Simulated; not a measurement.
**ClFH2Si: interaction energy of a dimer with the counterpoise correction**

How strongly do two molecules of ClFH2Si bind, and how much of that is basis error? Wanted for ClFH2Si: the interaction energy of a dimer with the counterpoise correction.

Program: the Python package of the program. Level of theory: MP2/def2-SVP. These are calculated values, not measurements.

### 1 The system

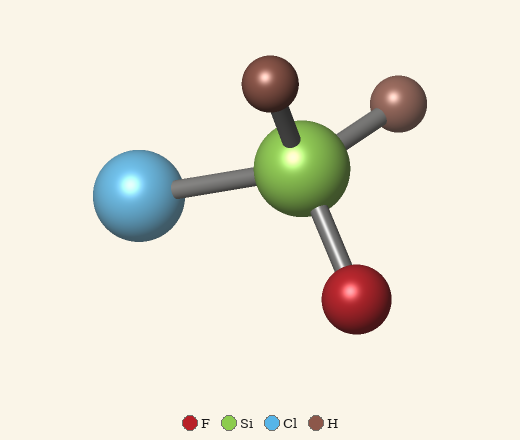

The starting structure, viewed from a chosen angle; fluorine red, silicon green, chlorine blue, hydrogen brown.

No structure file is read: the coordinates are typed or built in the script.

### 2 The script

The input, dimer_clfh2si.py:

```python
"""Binding of a ClFH2Si dimer at a trial geometry."""

import logging
import sys

import dft as az

logging.basicConfig(stream=sys.stdout, format="%(levelname)s %(message)s")
log = logging.getLogger("calc")
log.setLevel(logging.INFO)

BASIS = "def2-SVP"
LEVEL = "mp2"

FIRST = [
    ("F", (-0.4793, 0.1333, 1.5502)),
    ("Si", (0.0552, -0.0619, 0.0657)),
    ("Cl", (-1.0896, 0.9926, -1.3037)),
    ("H", (0.0531, -1.489, -0.2882)),
    ("H", (1.4605, 0.4248, -0.0238)),
]
SECOND = [
    ("F", (2.4928, 2.4194, 0.5455)),
    ("Si", (2.6481, 3.2238, -0.817)),
    ("Cl", (4.2741, 2.5574, -1.9169)),
    ("H", (2.7974, 4.6602, -0.5411)),
    ("H", (1.4195, 3.0462, -1.6409)),
]

def energy(atoms, ghosts=()):
    molecule = az.Crystal.molecule()
    for symbol, xyz in atoms:
        molecule = molecule.atom(symbol, xyz)
    calc = (
        molecule.calculation()
        .basis(gaussian=BASIS)
        .correlation(LEVEL)
    )
    deck = calc.input()
    if ghosts:
        deck = deck.set(az.key.basis.gaussian.ghost_atoms, [{"symbol": s, "position_ang": list(xyz)} for s, xyz in ghosts])
    return az.Session.from_dict(deck).plan().execute().report["free_energy_ev"]

# ghost atoms carry the functions of the partner
both = energy(FIRST + SECOND)
alone = energy(FIRST) + energy(SECOND)
ghosted = energy(FIRST, SECOND) + energy(SECOND, FIRST)
log.info(f"dimer {both:.6f} eV")
log.info(f"interaction, uncorrected   {(both - alone):8.3f} eV")
log.info(f"interaction, counterpoise  {(both - ghosted):8.3f} eV")
log.info(f"basis-set superposition    {(alone - ghosted):8.3f} eV")
```

### 3 The calls as engine input

The engine receives this input (first run):

```yaml
crystal:
  periodic: [false, false, false]
  atoms:
    - { symbol: F, position_ang: [-0.4793, 0.1333, 1.5502] }
    - { symbol: Si, position_ang: [0.0552, -0.0619, 0.0657] }
    - { symbol: Cl, position_ang: [-1.0896, 0.9926, -1.3037] }
    - { symbol: H, position_ang: [0.0531, -1.489, -0.2882] }
    - { symbol: H, position_ang: [1.4605, 0.4248, -0.0238] }
    - { symbol: F, position_ang: [2.4928, 2.4194, 0.5455] }
    - { symbol: Si, position_ang: [2.6481, 3.2238, -0.817] }
    - { symbol: Cl, position_ang: [4.2741, 2.5574, -1.9169] }
    - { symbol: H, position_ang: [2.7974, 4.6602, -0.5411] }
    - { symbol: H, position_ang: [1.4195, 3.0462, -1.6409] }
basis:
  gaussian:
    orbitals: def2-SVP
correlation:
  method: mp2
```

### 4 Running it

Launch:

```
python dimer_clfh2si.py
```

Standard output:

```text
INFO dimer -46217.938732 eV
INFO interaction, uncorrected     -0.019 eV
INFO interaction, counterpoise     0.083 eV
INFO basis-set superposition       0.102 eV
```

Wall time 5.6 s (1 thread of Arm Neoverse V2, shared host); peak memory 0.31 GiB.

### 5 Inputs of later runs

The engine's inputs for some of the other runs:

Run 2, against run 1:

```diff
@@ -9,5 +8,0 @@
-    - { symbol: F, position_ang: [2.4928, 2.4194, 0.5455] }
-    - { symbol: Si, position_ang: [2.6481, 3.2238, -0.817] }
-    - { symbol: Cl, position_ang: [4.2741, 2.5574, -1.9169] }
-    - { symbol: H, position_ang: [2.7974, 4.6602, -0.5411] }
-    - { symbol: H, position_ang: [1.4195, 3.0462, -1.6409] }
```

Run 4, against run 1:

```diff
@@ -9,5 +8,0 @@
-    - { symbol: F, position_ang: [2.4928, 2.4194, 0.5455] }
-    - { symbol: Si, position_ang: [2.6481, 3.2238, -0.817] }
-    - { symbol: Cl, position_ang: [4.2741, 2.5574, -1.9169] }
-    - { symbol: H, position_ang: [2.7974, 4.6602, -0.5411] }
-    - { symbol: H, position_ang: [1.4195, 3.0462, -1.6409] }
@@ -16,0 +12,6 @@
+    ghost_atoms:
+      - { symbol: F, position_ang: [2.4928, 2.4194, 0.5455] }
+      - { symbol: Si, position_ang: [2.6481, 3.2238, -0.817] }
+      - { symbol: Cl, position_ang: [4.2741, 2.5574, -1.9169] }
+      - { symbol: H, position_ang: [2.7974, 4.6602, -0.5411] }
+      - { symbol: H, position_ang: [1.4195, 3.0462, -1.6409] }
```

Run 5, against run 1:

```diff
@@ -4,5 +3,0 @@
-    - { symbol: F, position_ang: [-0.4793, 0.1333, 1.5502] }
-    - { symbol: Si, position_ang: [0.0552, -0.0619, 0.0657] }
-    - { symbol: Cl, position_ang: [-1.0896, 0.9926, -1.3037] }
-    - { symbol: H, position_ang: [0.0531, -1.489, -0.2882] }
-    - { symbol: H, position_ang: [1.4605, 0.4248, -0.0238] }
@@ -16,0 +12,6 @@
+    ghost_atoms:
+      - { symbol: F, position_ang: [-0.4793, 0.1333, 1.5502] }
+      - { symbol: Si, position_ang: [0.0552, -0.0619, 0.0657] }
+      - { symbol: Cl, position_ang: [-1.0896, 0.9926, -1.3037] }
+      - { symbol: H, position_ang: [0.0531, -1.489, -0.2882] }
+      - { symbol: H, position_ang: [1.4605, 0.4248, -0.0238] }
```

### 6 The runs side by side

One row for each of the 5 runs:

```tsv
run	system	ghost atoms	energy (eV)	iterations in all	CPU time (s)
1	Cl2F2H4Si2	not set	-46217.9387	11	2.3
2	ClFH2Si	not set	-23108.9601	11	0.28
3	ClFH2Si	not set	-23108.9601	11	0.29
4	ClFH2Si	a list of 5	-23108.9975	14	1.1
5	ClFH2Si	a list of 5	-23109.0243	14	1.2
```

Totals carry meaning only in balanced differences at one level of theory.

### 7 Results

```
                        quantity      value
 interaction energy, uncorrected  -0.019 eV
interaction energy, counterpoise   0.083 eV
                   runs compared          5
```

**Reading.** The counterpoise correction turns the binding into repulsion: what looked like attraction was the basis set's error. Uncorrected it is -0.019 eV, with the counterpoise correction 0.083 eV; the difference, 0.10 eV, is the superposition error. The sign changes with the correction, so this basis doesn't settle it. The dimer is a generated trial pose of unrelaxed monomers, not a minimum, so the figure is no binding energy, and the basis set is small.
